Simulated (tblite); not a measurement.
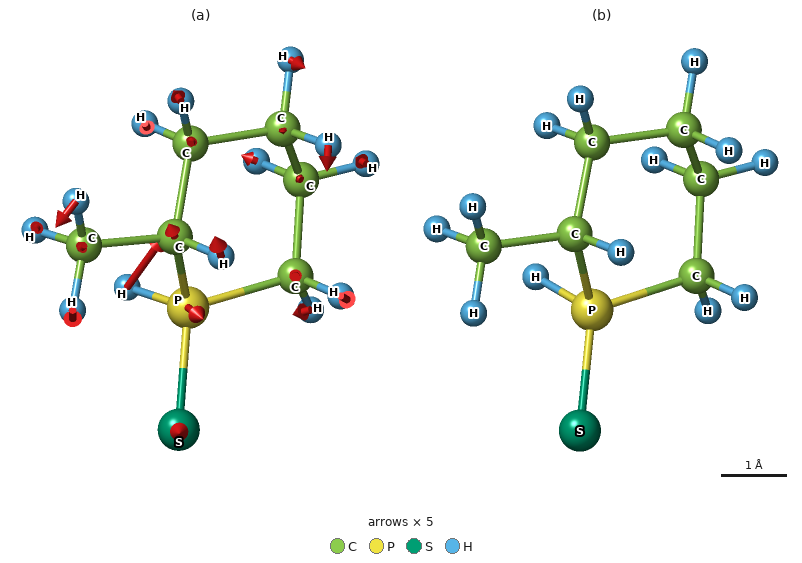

The structure of C6H13PS before (left) and after (right) a relaxation, at one scale. The red arrows give the displacements, 5 times their true length.

Style: ball-and-stick. Shown from a free direction.

Level of theory: GFN2-xTB geometry optimisation, gas phase (tblite). 

> Summarise the run.

An H atom moves most after the best rigid fit: 0.25 Å. By element the largest moves are H 0.25 Å, P 0.12 Å, S 0.10 Å, C 0.06 Å. Near-neighbour distances that change, for instance: P–S 1.950 → 1.930 Å, C–C 1.543 → 1.524 Å, C–H 1.075 → 1.093 Å, H–P 1.419 → 1.404 Å. Among the angles between lasting bonds that change: C–P–H 110.6° → 101.0°, C–P–H 110.5° → 101.6°, S–P–H 108.2° → 115.9°. After 52 geometry steps the energy has fallen by 4.52 kcal/mol.

Time and hardware: the GFN2-xTB geometry optimisation behind this (21 atoms in its input) took 0.71 s of wall time on one thread of Arm Neoverse N1, with a peak memory of 0.18 GiB. The host was shared with other jobs, which can slow a run.
